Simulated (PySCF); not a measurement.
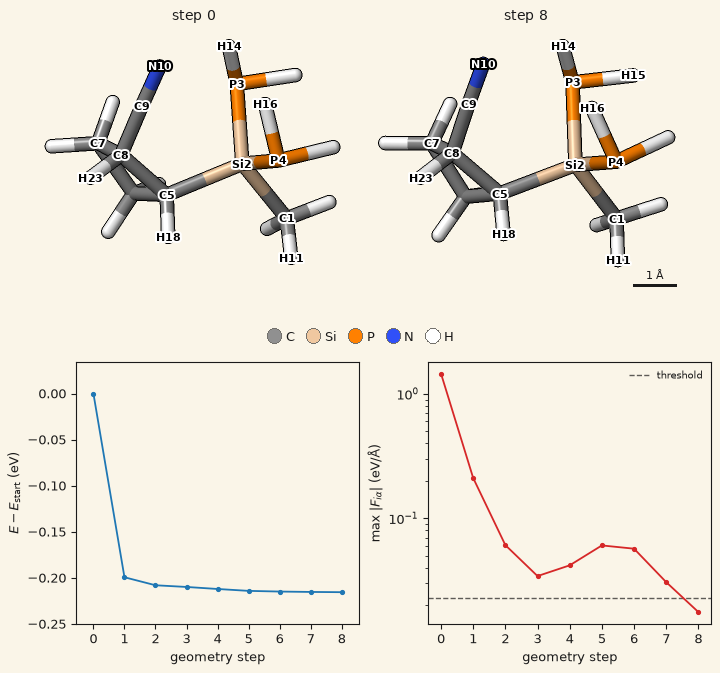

First and last geometry of a relaxation of C6H13NP2Si, with the history of the run. Style: stick. Shown from a free direction.

The start comes from GFN2-xTB.

All numbers below come from PBE0-D3(BJ)/def2-SVP geometry optimisation, gas phase (PySCF). 

Q: What do the curves and the structures tell?

A: It converged. Over 8 geometry steps the energy falls by 0.216 eV. The largest force component goes from 1.5 to 0.018 eV/Å. The atom that moves furthest after the best rigid fit is an H atom (0.28 Å). Largest moves by element: H 0.28 Å, N 0.24 Å, P 0.15 Å, C 0.15 Å, Si 0.04 Å. Some distances before and after: H–P 1.385 → 1.429 Å, C–Si 1.912 → 1.882 Å, C–C 1.429 → 1.453 Å, C–Si 1.920 → 1.902 Å. Among the angles between lasting bonds that change: P–Si–P 121.4° → 117.8°, Si–C–H 109.7° → 106.1°, Si–C–C 115.5° → 118.9°.

The PBE0-D3(BJ)/def2-SVP geometry optimisation behind this (23 atoms in its input) took 7.4 min on one thread (processor not recorded).
